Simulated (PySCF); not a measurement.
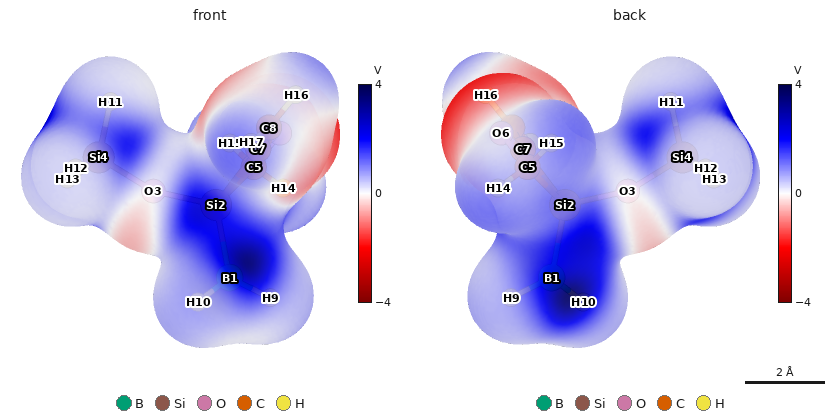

The picture shows: C3H9BO2Si2. The electrostatic potential painted on the density surface at 0.004 e/bohr³, seen from the front and from behind; red is negative and blue positive.

Geometry: GFN2-xTB.

These are results of PySCF 2.14.0, PBE0/pcSseg-1, SCF density, gas phase, non-relativistic, not measurements.

```xyz
17

B    -0.9504   -0.8842   -2.2579
Si   -0.2235   -0.4862   -0.5077
O     1.3321   -0.0006   -0.5677
Si    2.7548    0.6592   -0.1326
C    -0.5365   -1.5501    1.0915
O    -1.3479   -0.5307    1.6964
C    -1.2722    0.4861    0.7751
C    -1.8340    1.6773    0.9243
H    -1.9164   -1.5270   -2.3874
H    -0.4653   -0.4371   -3.2206
H     2.6051    1.3341    1.1534
H     3.6909   -0.4621   -0.0601
H     3.0731    1.5913   -1.2123
H    -1.1201   -2.4684    1.0010
H     0.3300   -1.7509    1.7262
H    -2.3861    1.9389    1.8118
H    -1.7406    2.4226    0.1565
```

### Which sites attract a positive test charge, and which a negative one?

A positive charge is drawn to the negative regions and a negative charge to the positive ones. The most negative region (about −1.7 V, or −39 kcal/mol for a unit charge) lies over O6, the most positive (about +3.3 V, or +76 kcal/mol for a unit charge) over B1. O6 is a likely acceptor of a hydrogen bond.

The PBE0/pcSseg-1 NMR shielding run behind this (17 atoms in its input) needed 2.9 min on one thread of Intel Xeon at 2.5 GHz, with a peak memory of 0.91 GiB. The host was shared with other jobs.
